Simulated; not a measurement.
# TaN/MgO/TiC: conductance against the thickness of the layer, part 3 of 8

Wanted: T(E), the conductance and its decay constant for TaN/MgO/TiC. The lower electrode is TaN rock salt(111), the upper one TiC rock salt(111); the barrier is MgO rock salt(111) (O and O faces). In the first transport cell, after relaxation, the nearest pair of electrode and barrier is Ta–O at 1.94 Å, along the normal, at the lower face and C–O at 1.33 Å, along the normal, at the upper one. All share a net of side 3.125 Å, which strains the lower electrode by +0.0 %, the upper one by +2.1 % and the barrier by +4.0 %, against typed lattice constants near PBE's. The first steps treat the bulk electrodes alone.

PBE DFT, plane waves, PAW files (the session's first sound run).

So far: Set-up; The strained electrode, electrode TaN rock salt(111); Layer spacing of the electrode, electrode TiC rock salt(111).

### Step 4. Relaxing the interfaces

System of this step: TaN/MgO/TiC. The cell holds 15 atoms: 2 N, 2 Ta, 4 O, 3 Mg, 2 C and 2 Ti. Cell: a = 3.125 Å, b = 3.125 Å, c = 34.560 Å, α = 90.0°, β = 90.0°, γ = 120.0°. Vacuum lies along c.

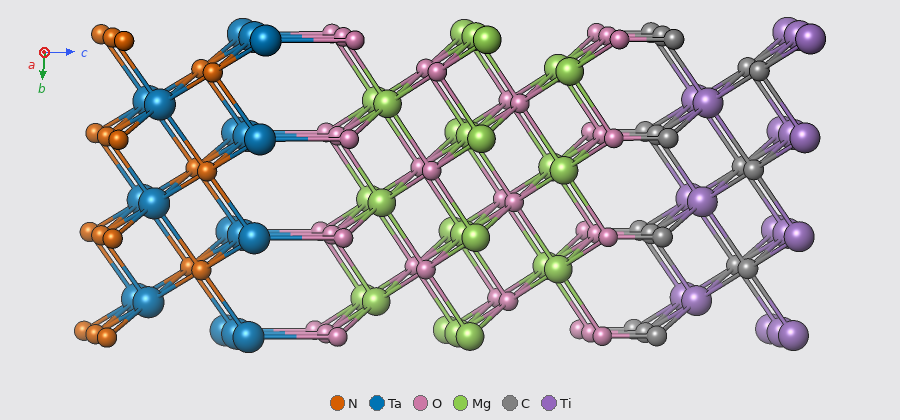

The cell of this step (nitrogen orange, tantalum blue, oxygen pink, magnesium green, carbon grey, titanium purple). Bonds to atoms that aren't drawn are left out. 2×3×1 cells are drawn. Some periodic images of atoms are drawn too.

Tunnelling depends exponentially on distance, so the interfaces are relaxed first. A short slab in vacuum serves: only the barrier and the layers next to it are taken over, and later cells can add or drop layers in the barrier's middle. The dipole correction removes the field that unlike faces would set up across the vacuum.

Contents of input.yaml:

```yaml
crystal:
  lattice:
    - [3.125, 0.0, 0.0]
    - [-1.5625, 2.7063293868, 0.0]
    - [0.0, 0.0, 34.5596773413]
  atoms:
    - { symbol: "N", position: [0.0, 0.0, 0.2314836427] }
    - { symbol: Ta, position: [0.33333333, 0.66666667, 0.2684070726] }
    - { symbol: "N", position: [0.66666667, 0.33333333, 0.3053305026] }
    - { symbol: Ta, position: [0.0, 0.0, 0.3422539326] }
    - { symbol: O, position: [0.0, 0.0, 0.4119883799] }
    - { symbol: Mg, position: [0.33333333, 0.66666667, 0.4464978083] }
    - { symbol: O, position: [0.66666667, 0.33333333, 0.4810072368] }
    - { symbol: Mg, position: [0.0, 0.0, 0.5155166652] }
    - { symbol: O, position: [0.33333333, 0.66666667, 0.5500260937] }
    - { symbol: Mg, position: [0.66666667, 0.33333333, 0.5845355221] }
    - { symbol: O, position: [0.0, 0.0, 0.6190449505] }
    - { symbol: C, position: [0.0, 0.0, 0.6615800699] }
    - { symbol: Ti, position: [0.33333333, 0.66666667, 0.697225499] }
    - { symbol: C, position: [0.66666667, 0.33333333, 0.7328709282] }
    - { symbol: Ti, position: [0.0, 0.0, 0.7685163573] }
kpoints:
  mp_grid: { grid: [8, 8, 1] }
scf:
  occupations: { method: fermi_dirac, width: 0.1 }
  max_iter: 150
hamiltonian:
  xc: pbe
efield:
  axis: 3
  dipole_correction: true
relax:
  f_tol: 0.04
  max_steps: 60
output:
  forces: true
```

Launch:

```console
dft run input.yaml --threads 4 --pin off --max-ram 12288MiB --backend cpu --events-out ev --progress --plain --runs-dir out
```

Numbers of over 12 decimals in the logs are rounded to 6 here.

Output:

```text
[...]
Crystal: 15 atoms, lattice volume = 292.281 Å³
Basis set: ecut = 420 eV, 5659 PW (Γ), exchange–correlation on 48×48×480 points (8 copies of the dense FFT grid, shifted against one another)
Bands: 76, of which v1, the nominal top of the filled ones, is band 61 counted from 1 (60 counted from 0)
Symmetry: 6 space group operations
[...]
k-points: 10 of 64 (time reversal used)
[...]
SCF iter   1: F=—  HF=-34183.102613 eV  |F-HF|=—  |Δ(HF+E_count)|=         —  Δρ=2.06e-2  dr2=1.65e1  ethr=1.77e-3  p=0.150 e·Å  D=9.30e-2 V/Å  ΔV_dip=-3.21 eV  dr2_dipole=4.84e0  V_vac-E_F(+/−)=3.98/7.18 eV  ⟨swp⟩=8.0  Hψ=3471  notcnv=0  defer=8
efield: sawtooth ramp at fractional position 0.9500 (placed from the atoms, in the widest stretch of the axis that holds none; the zero of the levels goes with the place), width 0.1000; the density the first Hamiltonian is built on has a dipole p = 0.150 e·Å; the dipole correction subtracts the counter field D = 9.30e-2 V/Å, which shifts the + side's vacuum level by -3.21 eV against the − side's; the planar-averaged density in the ramp window peaks in size at 6.9e-5 e/Å³
[...]
SCF iter   2: F=—  HF=-34182.900098 eV  |F-HF|=—  |Δ(HF+E_count)|=   2.03e-1  Δρ=5.89e-3  dr2=2.46e-1  ethr=1.77e-3  p=0.152 e·Å  D=9.43e-2 V/Å  ΔV_dip=-3.26 eV  dr2_dipole=2.18e-4  V_vac-E_F(+/−)=4.48/7.74 eV  ⟨swp⟩=2.0  Hψ=983  notcnv=0  defer=12
[...]
SCF iter   9: F=-34182.882327 eV  HF=-34182.882345 eV  |F-HF|=1.84e-5  |Δ(HF+E_count)|=   1.14e-5  Δρ=7.38e-5  dr2=2.47e-5  ethr=3.28e-8  p=0.147 e·Å  D=9.12e-2 V/Å  ΔV_dip=-3.15 eV  dr2_dipole=2.59e-6  V_vac-E_F(+/−)=4.45/7.60 eV  ⟨swp⟩=5.1  Hψ=2604  notcnv=0
WARN: efield: at this solve's end the planar-averaged density reaches 1.01e-5 e/Å³ inside the ramp window [0.9211, 0.0789] (bound 1e-5 e/Å³), and -3.65e-6 e/Å³ on another of its planes; the window's nearer edge stands 5.27 Å from this solve's nearest atom along the axis. Its work functions, free energy, forces, stress, dipole, levels and responses can be off, and this figure does not tell by how much. A short vacuum, a low `basis.ecutwfc` or `basis.ecutrho_ratio` and negative occupations (`scf.occupations.method`) can put density there. See the manual's quickstart, § The vacuum guard
SCF 1 converged in 9 iterations: F = -34182.882327 eV  dr2 = 2.47e-5
[...]
relax step   1: F+E_penalty+E_count = -34182.88232672 eV  Δ(F+E_penalty+E_count) = +0.000e0 eV  max|allowed force component| = 4.986e0 eV/Å  Δτ_max = 0.0000 Å  (9 SCF iters, dr2 threshold 4.00e-5 eV, accepted)
[...]
SCF iter   1: F=—  HF=-34185.719128 eV  |F-HF|=—  |Δ(HF+E_count)|=         —  Δρ=1.89e-2  dr2=1.90e1  ethr=3.10e-3  p=0.147 e·Å  D=9.11e-2 V/Å  ΔV_dip=-3.15 eV  dr2_dipole=1.85e1  V_vac-E_F(+/−)=4.30/7.45 eV  ⟨swp⟩=6.5  Hψ=2129  notcnv=0  defer=6
efield: sawtooth ramp at fractional position 0.9500 (handed on by an earlier solve), width 0.1000; the density the first Hamiltonian is built on has a dipole p = 0.147 e·Å; the dipole correction subtracts the counter field D = 9.11e-2 V/Å, which shifts the + side's vacuum level by -3.15 eV against the − side's; the planar-averaged density in the ramp window peaks in size at 1.3e-5 e/Å³
[...]
SCF iter   2: F=—  HF=-34185.417481 eV  |F-HF|=—  |Δ(HF+E_count)|=   3.02e-1  Δρ=1.46e-2  dr2=1.41e0  ethr=3.10e-3  p=0.033 e·Å  D=2.05e-2 V/Å  ΔV_dip=-0.71 eV  dr2_dipole=5.70e-1  V_vac-E_F(+/−)=4.40/5.10 eV  ⟨swp⟩=3.3  Hψ=1385  notcnv=0  defer=9
[...]
SCF iter  10: F=-34185.244879 eV  HF=-34185.244910 eV  |F-HF|=3.05e-5  |Δ(HF+E_count)|=   7.40e-6  Δρ=5.05e-5  dr2=2.18e-5  ethr=8.20e-8  p=0.065 e·Å  D=4.03e-2 V/Å  ΔV_dip=-1.39 eV  dr2_dipole=1.55e-5  V_vac-E_F(+/−)=4.45/5.84 eV  ⟨swp⟩=3.0  Hψ=2711  notcnv=0
[...]
SCF 2 converged in 10 iterations: F = -34185.244879 eV  dr2 = 2.18e-5
[...]
relax step   2: F+E_penalty+E_count = -34185.24487939 eV  Δ(F+E_penalty+E_count) = -2.363e0 eV  max|allowed force component| = 2.914e0 eV/Å  Δτ_max = 0.1943 Å  (10 SCF iters, dr2 threshold 1.00e-4 eV, accepted)
SCF iter   1: F=—  HF=-34186.123421 eV  |F-HF|=—  |Δ(HF+E_count)|=         —  Δρ=1.73e-2  dr2=6.11e0  ethr=3.10e-3  p=0.065 e·Å  D=4.03e-2 V/Å  ΔV_dip=-1.39 eV  dr2_dipole=6.13e-3  V_vac-E_F(+/−)=4.33/5.73 eV  ⟨swp⟩=6.5  Hψ=2378  notcnv=0  defer=4
[...]
SCF iter   9: F=-34185.719821 eV  HF=-34185.719841 eV  |F-HF|=1.99e-5  |Δ(HF+E_count)|=   1.13e-5  Δρ=6.93e-5  dr2=2.11e-5  ethr=8.20e-8  p=0.046 e·Å  D=2.86e-2 V/Å  ΔV_dip=-0.99 eV  dr2_dipole=5.92e-6  V_vac-E_F(+/−)=4.40/5.39 eV  ⟨swp⟩=3.1  Hψ=2771  notcnv=0
SCF 3 converged in 9 iterations: F = -34185.719821 eV  dr2 = 2.11e-5
relax step   3: F+E_penalty+E_count = -34185.71982084 eV  Δ(F+E_penalty+E_count) = -4.749e-1 eV  max|allowed force component| = 3.693e0 eV/Å  Δτ_max = 0.1946 Å  (9 SCF iters, dr2 threshold 1.00e-4 eV, accepted)
[...]
relax step   4: F+E_penalty+E_count = -34186.00679535 eV  Δ(F+E_penalty+E_count) = -2.870e-1 eV  max|allowed force component| = 5.064e-1 eV/Å  Δτ_max = 0.1943 Å  (8 SCF iters, dr2 threshold 1.00e-4 eV, accepted)
[...]
relax step   5: F+E_penalty+E_count = -34186.04809426 eV  Δ(F+E_penalty+E_count) = -4.130e-2 eV  max|allowed force component| = 3.813e-1 eV/Å  Δτ_max = 0.0861 Å  (7 SCF iters, dr2 threshold 1.60e-5 eV, accepted)
[...]
relax step   6: F+E_penalty+E_count = -34186.06628690 eV  Δ(F+E_penalty+E_count) = -1.819e-2 eV  max|allowed force component| = 1.228e-1 eV/Å  Δτ_max = 0.0416 Å  (7 SCF iters, dr2 threshold 9.09e-6 eV, accepted)
[...]
relax step   7: F+E_penalty+E_count = -34186.06685320 eV  Δ(F+E_penalty+E_count) = -5.663e-4 eV  max|allowed force component| = 1.462e-1 eV/Å  Δτ_max = 0.0218 Å  (9 SCF iters, accepted)
[...]
relax step   8: F+E_penalty+E_count = -34186.06810216 eV  Δ(F+E_penalty+E_count) = -1.249e-3 eV  max|allowed force component| = 3.037e-2 eV/Å  Δτ_max = 0.0102 Å  (7 SCF iters, dr2 threshold 2.22e-6 eV, accepted)
[...]
SCF iter   4: F=-34186.068103 eV  HF=-34186.068103 eV  |F-HF|=2.35e-8  |Δ(HF+E_count)|=   1.10e-8  Δρ=2.65e-6  dr2=3.87e-8  ethr=8.20e-11  p=0.055 e·Å  D=3.43e-2 V/Å  ΔV_dip=-1.19 eV  dr2_dipole=7.85e-10  V_vac-E_F(+/−)=4.42/5.60 eV  ⟨swp⟩=3.7  Hψ=2963  notcnv=0
SCF 9 converged in 4 iterations: F = -34186.068103 eV  dr2 = 3.87e-8
relax step   9: F+E_penalty+E_count = -34186.06810251 eV  Δ(F+E_penalty+E_count) = -3.560e-7 eV  max|allowed force component| = 3.134e-2 eV/Å  Δτ_max = 0.0000 Å  (4 SCF iters, accepted)
SCF converged after 4 iterations
Free energy (F): -34186.068103 eV
[...]
Internal energy: -34185.848871 eV  (E = F + TS)
E sigma→0 (E₀):  -34185.958487 eV
Entropy (-TS):   -0.219232 eV (-14.615 meV/atom)
Fermi energy:    5.214353 eV
Dipole field:    D = 0.034294 V/Å  (p = 0.055394 e·Å, saw-weighted, corrected)
Work function:   Φ+ = 4.4178 eV   Φ− = 5.6031 eV
Levels:          The Fermi level and band energies are counted from a zero that moves with the ramp; work functions are not
[...]
--- Forces (eV/Å), atoms counted from 1 ---
  atom   1  N      0.00000000     0.00000000     0.00250231
  atom   2  Ta     0.00000000     0.00000000     0.00130893
  atom   3  N     -0.00000000    -0.00000000     0.00170078
  atom   4  Ta     0.00000000     0.00000000    -0.00937568
  atom   5  O     -0.00000000    -0.00000000    -0.00380160
  atom   6  Mg     0.00000000     0.00000000    -0.00679042
  atom   7  O      0.00000000     0.00000000     0.00889196
  atom   8  Mg     0.00000000     0.00000000     0.00002390
  atom   9  O      0.00000000     0.00000000     0.00917827
  atom  10  Mg    -0.00000000    -0.00000000    -0.01687691
  atom  11  O      0.00000000     0.00000000     0.03136129
  atom  12  C      0.00000000     0.00000000    -0.01337894
  atom  13  Ti    -0.00000000    -0.00000000    -0.00510046
  atom  14  C     -0.00000000    -0.00000000     0.00214432
  atom  15  Ti     0.00000000     0.00000000    -0.00154303
  max |Σ_I F_I| component: 2.45e-4 eV/Å
--- Relaxed structure (9 steps of the walk, 9 accepted, 0 SCFs on fresh bases) ---
  F+E_penalty+E_count = -34186.06810251 eV   max|allowed force component| = 3.134e-2 eV/Å
  atoms:
    - { symbol: N, position: [2.308802907808757e-17, 0, 0.250288] }
    - { symbol: Ta, position: [0.333333, 0.666667, 0.276587] }
    - { symbol: N, position: [0.666667, 0.333333, 0.314934] }
    - { symbol: Ta, position: [1.5965499346019198e-17, 0, 0.355257] }
    - { symbol: O, position: [-8.154163011916657e-19, 0, 0.411324] }
    - { symbol: Mg, position: [0.333333, 0.666667, 0.440419] }
    - { symbol: O, position: [0.666667, 0.333333, 0.477698] }
    - { symbol: Mg, position: [-5.858816064721172e-18, 0, 0.510745] }
    - { symbol: O, position: [0.333333, 0.666667, 0.547965] }
    - { symbol: Mg, position: [0.666667, 0.333333, 0.581375] }
    - { symbol: O, position: [-6.39982614742605e-18, 0, 0.613833] }
    - { symbol: C, position: [-1.1542167685176665e-17, 0, 0.652179] }
    - { symbol: Ti, position: [0.333333, 0.666667, 0.694377] }
    - { symbol: C, position: [0.666667, 0.333333, 0.729517] }
    - { symbol: Ti, position: [-1.071894205082335e-17, 0, 0.759786] }
```

The job ended after 39 s (4 threads of Arm Neoverse V2, shared host; peak memory 0.93 GiB).

This run has no spin polarisation, although Ti can carry a moment.

Step by step:

```csv
step,energy less that of the first step (eV),largest force component (eV/Å)
1,0.0000,4.9858
2,-2.3626,2.9138
3,-2.8375,3.6932
4,-3.1245,0.5064
5,-3.1658,0.3813
6,-3.1840,0.1228
7,-3.1845,0.1462
8,-3.1858,0.0304
9,-3.1858,0.0313
```

Forces are held to the 6 operations that the run works with; a distortion that breaks them can't arise in this run.

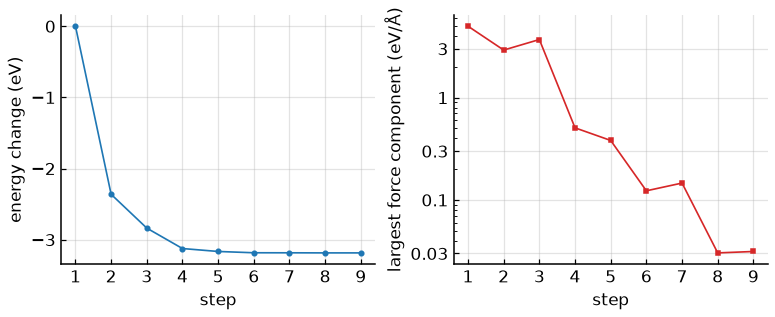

Energy and largest force along the relaxation.

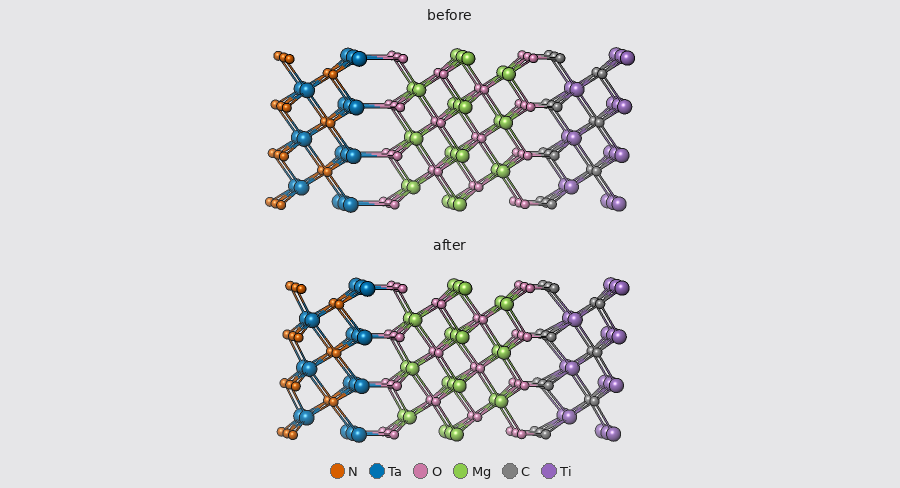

The structure before and after the relaxation, drawn at the same scale. Bonds to atoms that aren't drawn are left out.

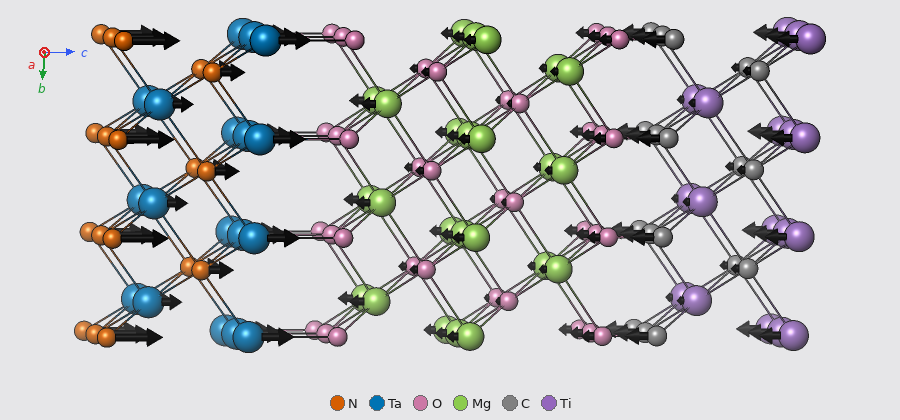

Displacements in the relaxation, exaggerated; the longest in the cell stands for 0.65 Å. Bonds to atoms that aren't drawn are left out. 2×3×1 cells are drawn. Some periodic images of atoms are drawn too.

The atoms that moved most (Å):

```csv
atom,dx,dy,dz,length
N1,0.000,0.000,0.650,0.650
Ta4,0.000,0.000,0.449,0.449
N3,0.000,0.000,0.332,0.332
C12,0.000,0.000,-0.325,0.325
Ti15,0.000,0.000,-0.302,0.302
Ta2,0.000,0.000,0.283,0.283
Mg6,0.000,0.000,-0.210,0.210
O11,0.000,0.000,-0.180,0.180
```

This step gave:

```yaml
free_energy: -34186.0681 eV
fermi_energy: 5.214 eV
```

The largest force component on a free atom ends at 0.031 eV/Å. At one or more of this run's solves the program warned of density in the dipole ramp over its bound, where dipole, forces and levels can be off.

(Continued in part 4 of 8.)

[Logs are printed without paths, hosts, clocks, repeated set-up lines and the standing remarks that a program may print on its own settings, such as how far it seeks lower states.]

[Hosts, paths, dates, database ids (printed as entryN), source tags and the programs' standing remarks are cut or masked in the printed files.]
